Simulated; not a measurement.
# Collinear magnetic orders of 1 ML Cr on Pd(111), fcc site, 2 substrate layers, part 2 of 2

Aim: find out whether 1 ML Cr on Pd(111), fcc site, 2 substrate layers carries moments, and which collinear order costs least.

Plane-wave spin-polarised DFT; first run at PBEsol; each input names its own settings.

So far: The structure; Coarse relaxation; Relaxation.

In doubt: couplings from runs with rigid moments are approximate, which bears on exchange couplings and what follows from them.

## (4) Start 1: ferro +

Level of this step: PBEsol; plane-wave spin-polarised DFT, collinear, PAW, self-consistent single point; PAW set soft_1.

A self-consistent run from these starting moments shows which magnetic state they lead to.

All moments start parallel, the simplest order.

Contents of input.yaml:

```yaml
crystal:
  lattice:
    - [2.75276691, -2.9e-07, 0.0]
    - [-1.37638321, 2.38396622, 0.0]
    - [0.0, 0.0, 18.376113]
  atoms:
    - { symbol: Pd, position: [0.0, 0.0, 0.38307284] }
    - { symbol: Pd, position: [0.66666667, 0.33333333, 0.50713328] }
    - { symbol: Cr, position: [0.33333333, 0.66666667, 0.61303588], spin: 2.5 }
magnetization:
  spin_polarized: true
kpoints:
  mp_grid: { grid: [18, 18, 1] }
hamiltonian:
  xc: pbesol
  pseudopotentials: { kind: paw, paw: { folder: soft_1 }, xc_functional: pbe }
scf:
  occupations: { method: fermi_dirac, width: 0.15 }
  lower_state_search: "off"
checkpoint:
  write: ground.run
  compress: false
  write_wavefunctions: false
  write_every: 100000
```

Run with:

```bash
> dft run input.yaml --threads 4 --pin off --max-ram 8192MiB --backend cpu --events-out ev --progress --plain --runs-dir out
```

Numbers of over 12 decimals in the logs are rounded to 6 here.

The program printed:

```text
[...]
Crystal: 3 atoms, lattice volume = 120.593 Å³
Basis set: ecut = 420 eV, 2359 PW (Γ)
Bands: 33, of which v1, the nominal top of the filled ones, is band 25 counted from 1 (24 counted from 0)
Symmetry: 6 space group operations
[...]
k-points: 37 of 324 (time reversal used)
[...]
Starting moments: Σ|m| = 2.5 μB on 1 of 3 sites
[...]
SCF iter   1: F=—  HF=-17165.901597 eV  |F-HF|=—  |Δ(HF+E_count)|=         —  Δρ=8.84e-2 (↑7.92e-2 ↓8.84e-2)  dr2=1.52e2  dr2_m=6.51e-1  M=1.685 μB ∫|m|=2.006 μB  β_m=0.30  ethr=3.10e-3  ⟨swp⟩=7.8  Hψ=10972  notcnv=0
[...]
SCF iter  50: F=-17160.384925 eV  HF=-17160.384925 eV  |F-HF|=1.86e-10  |Δ(HF+E_count)|=  3.49e-10  Δρ=1.67e-7 (↑1.56e-7 ↓1.67e-7)  dr2=2.63e-10  dr2_m=7.43e-12  M=0.000 μB ∫|m|=0.000 μB  ethr=1.06e-12  ⟨swp⟩=1.0  Hψ=6529  notcnv=0
[...]
SCF 1 converged in 50 iterations: F = -17160.384925 eV  dr2 = 2.63e-10
[...]
SCF converged after 50 iterations
Magnetization: 0.0000 μB (25.0000 up, 25.0000 down)
Absolute magnetization: 0.0000 μB (∫|ρ↑−ρ↓|, with the PAW one-centre terms)
[...]
Per-site moments (μB) at R_I (Å): [(4.267568345939556e-8, 1.135516), (3.4117413190124267e-7, 1.036445), (1.546429202960273e-5, 1.036445)]
Free energy (F): -17160.384925 eV
[...]
Internal energy: -17160.101903 eV  (E = F + TS)
E sigma→0 (E₀):  -17160.243414 eV
Entropy (-TS):   -0.283021 eV (-94.340 meV/atom)
Fermi energy:    3.387291 eV
[...]
```

Elapsed: 28 s, on 4 threads of Arm Neoverse V2, shared host; peak memory 0.5 GiB.

The site moment vanishes on all atoms.

The run ends non-magnetic by the rule used here (no moment over 0.15 μB; the largest is 0.000).

## (5) Start 2: antiferro q=(0,1/2,0) +−

Wavevectors q are in fractions of the reciprocal vectors of the first cell as typed.

Now an order with opposed moments, at the same cutoff and smearing.

The cell is doubled to 6 atoms to hold this order.

input.yaml, the sections that differ from step 4:

```yaml
crystal:
  lattice:
    - [2.75276691, -2.9e-07, 0.0]
    - [-2.75276642, 4.76793244, 0.0]
    - [0.0, 0.0, 18.376113]
  atoms:
    - { symbol: Pd, position: [0.0, 0.0, 0.38307284] }
    - { symbol: Pd, position: [0.0, 0.5, 0.38307284] }
    - { symbol: Pd, position: [0.66666667, 0.166666665, 0.50713328] }
    - { symbol: Pd, position: [0.66666667, 0.666666665, 0.50713328] }
    - { symbol: Cr, position: [0.33333333, 0.333333335, 0.61303588], spin: 2.5 }
    - { symbol: Cr, position: [0.33333333, 0.833333335, 0.61303588], spin: -2.5 }
kpoints:
  mp_grid: { grid: [18, 9, 1] }
# magnetization, hamiltonian, scf, checkpoint: as in step 4
```

The program printed:

```text
[...]
Crystal: 6 atoms, lattice volume = 241.187 Å³
Basis set: ecut = 420 eV, 4703 PW (Γ)
Bands: 65, of which v1, the nominal top of the filled ones, is band 50 counted from 1 (49 counted from 0)
Symmetry: 2 space group operations
[...]
k-points: 50 of 162 (time reversal used)
[...]
Starting moments: Σ|m| = 5 μB on 2 of 6 sites
Starting magnetic order: antiferromagnet; a translation exchanges its spin sublattices: spin-degenerate at every k-point
[...]
SCF iter   1: F=—  HF=-34332.113945 eV  |F-HF|=—  |Δ(HF+E_count)|=         —  Δρ=7.87e-2 (↑7.87e-2 ↓7.87e-2)  dr2=2.47e2  dr2_m=1.04e0  M=0.000 μB ∫|m|=4.375 μB  β_m=0.30  ethr=3.10e-3  ⟨swp⟩=8.3  Hψ=14102  notcnv=0  defer=24
[...]
SCF iter  14: F=-34321.392662 eV  HF=-34321.392662 eV  |F-HF|=6.77e-8  |Δ(HF+E_count)|=   1.10e-7  Δρ=1.88e-6 (↑1.88e-6 ↓1.88e-6)  dr2=9.37e-8  dr2_m=4.78e-9  M=0.000 μB ∫|m|=6.533 μB  ethr=1.00e-10  ⟨swp⟩=3.0  Hψ=6825  notcnv=0
SCF 1 converged in 14 iterations: F = -34321.392662 eV  dr2 = 9.37e-8
[...]
SCF converged after 14 iterations
Magnetization: 0.0000 μB (50.0000 up, 50.0000 down)
Absolute magnetization: 6.5596 μB (∫|ρ↑−ρ↓|, with the PAW one-centre terms)
[...]
Per-site moments (μB) at R_I (Å): [(-0.065715, 1.135516), (0.065715, 1.135516), (0.00220567, 1.036445), (-0.00220567, 1.036445), (2.726755, 1.036445), (-2.726755, 1.036445)]
Free energy (F): -34321.392662 eV
[...]
Internal energy: -34320.877308 eV  (E = F + TS)
E sigma→0 (E₀):  -34321.134985 eV
Entropy (-TS):   -0.515354 eV (-85.892 meV/atom)
Fermi energy:    3.404726 eV
[...]
```

It took 18 s on 4 threads; peak memory 1.2 GiB.

Site moment by atom:

| atom | site moment (μB) |
| --- | --- |
| Pd1 | -0.07 |
| Pd2 | 0.07 |
| Pd3 | 0.00 |
| Pd4 | 0.00 |
| Cr5 | 2.73 |
| Cr6 | -2.73 |

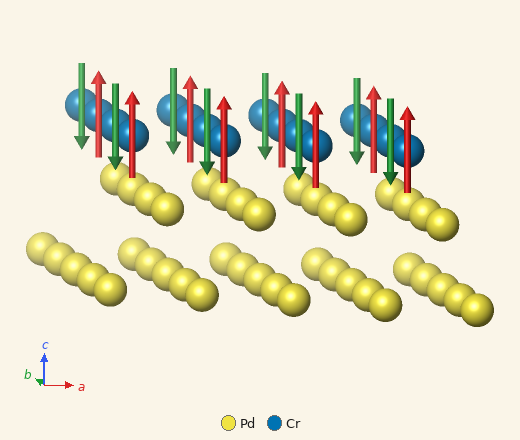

Site moment as arrows, the longest 2.73 μB. Up and down stand for the sign. Arrows give size and sign along the axis of quantisation, drawn up and down the page. The two directions have two colours. 4×2×1 cells are drawn. Some periodic images of atoms are drawn too.

The run ends antiferromagnetic, with moments up to 2.73 μB, 104 meV an atom below the first run in free energy.

## (6) Energies of the orders

Lowest of the starts tried; no proof of the ground state; «order kept» is no where a typed moment turned over or fell under 0.15 μB. Ranking, by row:

| typed order | final state | order kept | energy over the lowest (meV an atom) | energy (meV a magnetic atom) | largest moment (μB) | net moment (μB a cell) | atoms |
| --- | --- | --- | --- | --- | --- | --- | --- |
| antiferro q=(0,1/2,0) +- | antiferromagnetic | yes | 0 | 0 | 2.727 | 0 | 6 |
| ferro + | non-magnetic | no | 103.8 | 311.4 | 0 | 0 | 3 |

## (7) What came out

* lowest state found: antiferromagnetic (typed antiferro q=(0,1/2,0) +−)
* largest site moment in that state: 2.73 μB
* net moment a cell in that state: 0 μB
* next state: non-magnetic, 311 meV a magnetic atom higher

What this shows: Of the runs that finished, the antiferromagnetic state from the start «antiferro q=(0,1/2,0) +−» lies lowest, with moments up to 2.73 μB, 311 meV a magnetic atom below the next, a non-magnetic state. That difference is the free energy gained by forming the moments at this smearing; at zero width it is larger. 1 of 2 starts lost or turned typed moments, so their energies belong to the state reached, not the one typed. A coupling run on the lowest state with moments reads a negative rotation (-20 meV a cell at q = (0.21, -0.21, 0.00) of its cell, a point of a coarse mesh), so another order, collinear or not, may lie lower; for orders in the ranking the self-consistent energies outweigh this reading.

To bear in mind: Only free energies at a smearing of 0.15 eV are compared; with states at the Fermi level the differences shift at zero width. Only 2 distinct end states were reached, which is no proof of the ground state: further patterns and wavevectors are not in the ranking. The program's own search for lower states was off in the run that this rests on.

[Logs and program files are shortened in this print: banners, set-up blocks, solver, clock and traceback lines can be left out without a mark of their own.]

[Logs are printed without paths, hosts, clocks, repeated set-up lines and the standing remarks that a program may print on its own settings, such as how far it seeks lower states.]

[Hosts, paths, dates, database ids (printed as entryN), source tags and the programs' standing remarks are cut or masked in the printed files.]

[Where a cell is said to come from a database of computed structures, the database is the Materials Project.]
